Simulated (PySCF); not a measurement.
Run report: C3H7NS2Si, NMR shielding calculation

The run: NMR shielding calculation of C3H7NS2Si. Method and program: GIAO OLYP/IGLO-II NMR shielding, non-relativistic, IEF-PCM chloroform (PySCF 2.14.0).

The geometry comes from this level: GFN2-xTB. It belongs to a series of runs on one base structure; here: solvent chloroform; OLYP/IGLO-II. Figures and captions count atoms from 1; the log counts them from 0 in places.

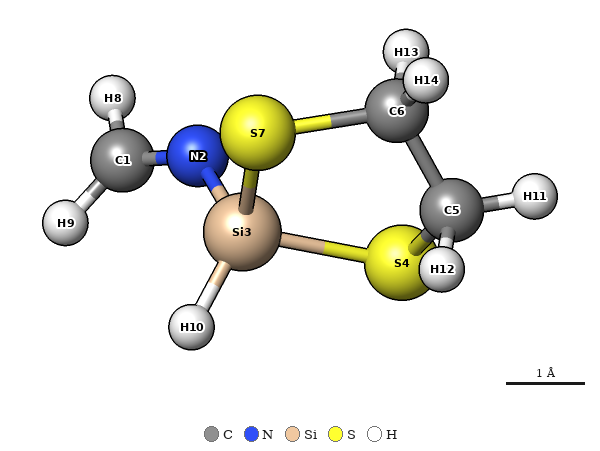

Fig. 1: The input geometry (ball-and-stick view, seen at a tilt; atoms are numbered from 1 in the order of the input).

The input:
```
{"job": {"kind": "nmr", "xc": "OLYP", "basis": "IGLO-II", "solvent": "chloroform", "pop": true}, "charge": 0, "multiplicity": 1}
C      3.189799     0.291720     0.182091
N      1.940800     0.324628     0.153135
Si     0.719973    -0.643889    -0.548087
S     -0.605283    -1.144518     1.058443
C     -2.089273    -0.457869     0.246811
C     -1.784102     0.863035    -0.417313
S     -0.514732     0.666898    -1.712991
H      3.722194     1.075375     0.711917
H      3.799426    -0.480350    -0.289331
H      0.987175    -1.824048    -1.357076
H     -2.835932    -0.332809     1.031121
H     -2.446615    -1.189542    -0.478544
H     -1.414845     1.589895     0.306022
H     -2.669262     1.261001    -0.913344
```

The first line tells a small driver script what to run in PySCF; the rest is the geometry in Å.

Launch command:
```bash
OMP_NUM_THREADS=1 python <driver script> task.json out
```

Log:
```
coarse grid: 13536 points
cycle   1  E = -1259.0287964191  dE =  6.899e-01  |g| = 5.559e-01  |ddm| = 3.267e+00
cycle   2  E = -1258.8481800025  dE =  1.806e-01  |g| = 1.013e+00  |ddm| = 1.542e+00
cycle   3  E = -1259.0847823627  dE = -2.366e-01  |g| = 2.432e-01  |ddm| = 1.111e+00
cycle   4  E = -1259.0963420068  dE = -1.156e-02  |g| = 9.818e-02  |ddm| = 2.287e-01
cycle   5  E = -1259.0984422099  dE = -2.100e-03  |g| = 2.985e-02  |ddm| = 9.831e-02
cycle   6  E = -1259.0986924401  dE = -2.502e-04  |g| = 7.130e-03  |ddm| = 3.767e-02
cycle   7  E = -1259.0987021469  dE = -9.707e-06  |g| = 2.857e-03  |ddm| = 7.658e-03
final grid: 117640 points
cycle   8  E = -1259.1420873681  dE = -1.985e-04  |g| = 1.357e-02  |ddm| = 4.966e-02
cycle   9  E = -1259.1420197095  dE =  6.766e-05  |g| = 2.051e-02  |ddm| = 3.122e-02
cycle  10  E = -1259.1421242169  dE = -1.045e-04  |g| = 3.410e-03  |ddm| = 2.028e-02
cycle  11  E = -1259.1421260971  dE = -1.880e-06  |g| = 1.843e-03  |ddm| = 3.583e-03
cycle  12  E = -1259.1421268353  dE = -7.382e-07  |g| = 4.949e-04  |ddm| = 1.622e-03
cycle  13  E = -1259.1421268879  dE = -5.264e-08  |g| = 1.177e-04  |ddm| = 4.304e-04
cycle  14  E = -1259.1421268912  dE = -3.208e-09  |g| = 3.669e-05  |ddm| = 1.169e-04
cycle  15  E = -1259.1421268915  dE = -3.499e-10  |g| = 6.006e-06  |ddm| = 3.869e-05
```

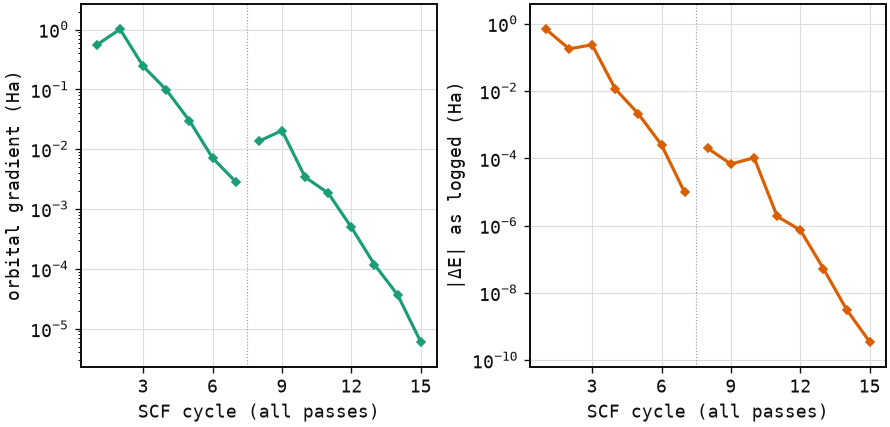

Fig. 2: Convergence of the self-consistent field: orbital gradient and size of the energy change against the SCF cycle. The dotted line marks the change from a coarse to the final integration grid. The first 7 cycles use a coarse grid, the final grid takes over at cycle 8, and the field converges after 15 cycles in all.

```
converged SCF energy = -1259.1421268915

GIAO shielding tensors (ppm)
atom      isotropic    diamagn.    paramagn.     s11        s22        s33       span
  0 C       20.810     250.688    -229.878    -58.675    -10.426    131.531    190.207
  1 N     -123.746     326.707    -450.453   -443.683   -153.735    226.180    669.863
  2 Si     345.971     883.605    -537.635    289.018    350.353    398.541    109.523
  3 S      584.974    1059.687    -474.713    480.475    520.677    753.769    273.294
  4 C      140.624     242.953    -102.329    102.678    153.044    166.150     63.472
  5 C      142.831     243.067    -100.236    111.725    151.998    164.771     53.046
  6 S      561.578    1059.192    -497.614    444.125    540.459    700.151    256.026
  7 H       23.691      29.207      -5.516     22.416     23.145     25.512      3.096
  8 H       23.427      28.396      -4.969     21.221     22.224     26.835      5.614
  9 H       25.152      29.340      -4.187     21.839     22.065     31.553      9.714
 10 H       28.583      28.958      -0.374     21.926     27.140     36.684     14.758
 11 H       28.899      29.603      -0.705     23.119     27.083     36.494     13.374
 12 H       28.744      29.843      -1.099     23.235     26.820     36.176     12.941
 13 H       28.709      29.034      -0.324     22.263     27.191     36.674     14.410
```

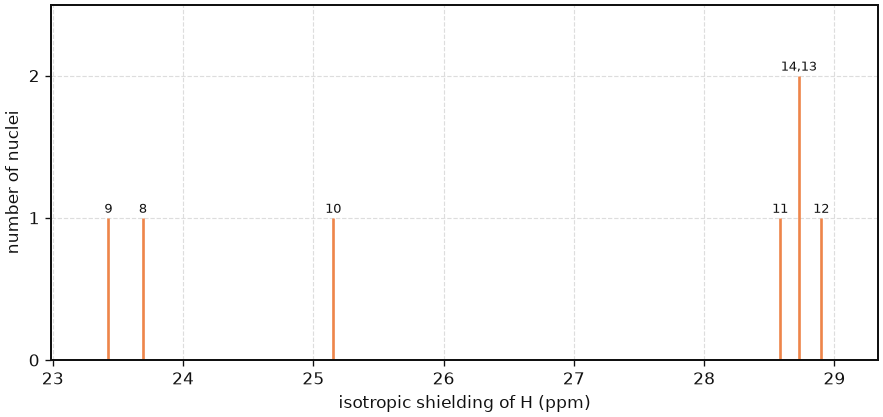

Fig. 3: Isotropic shieldings of the hydrogen nuclei in this fixed geometry, labelled by atom number; shielding grows to the right, so chemical shift grows to the left. The least shielded is H9 (23.4 ppm), the most shielded H12 (28.9 ppm).

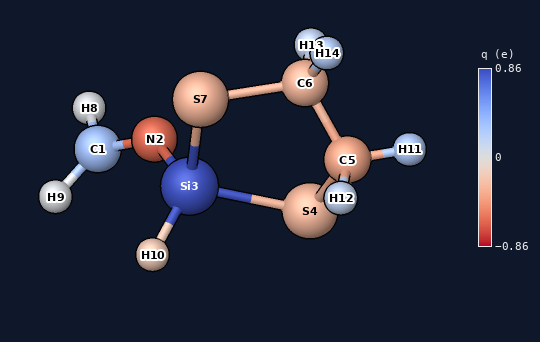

Fig. 4: ESP-fitted charges, as the colour of each atom (ball-and-stick view, seen at a tilt; atoms are numbered from 1 in the order of the input). By element: C −0.35 to +0.31, N −0.60, Si +0.82, S −0.28 to −0.27 and H −0.17 to +0.25 e.

Results in brief:

```json
{"quantity": "outcome", "value": "converged"}
{"quantity": "total energy", "value": "−1259.142127 hartree"}
{"quantity": "HOMO", "value": "−5.44 eV"}
{"quantity": "LUMO", "value": "−1.98 eV"}
{"quantity": "dipole moment", "value": "0.42 D"}
{"quantity": "isotropic shielding, C", "value": "20.8 to 142.8 ppm"}
{"quantity": "isotropic shielding, N", "value": "−123.7 ppm"}
{"quantity": "isotropic shielding, Si", "value": "346.0 ppm"}
{"quantity": "isotropic shielding, S", "value": "561.6 to 585.0 ppm"}
{"quantity": "isotropic shielding, H", "value": "23.4 to 28.9 ppm"}
{"quantity": "hardware", "value": "1 CPU thread, shared host"}
{"quantity": "wall time", "value": "27 s"}
{"quantity": "peak memory", "value": "0.84 GiB"}
```

Remarks:

Settings chosen away from the usual ones: solvent chloroform; OLYP/IGLO-II.

Hardware: one thread of Arm Neoverse V1. The machine was shared with other jobs.
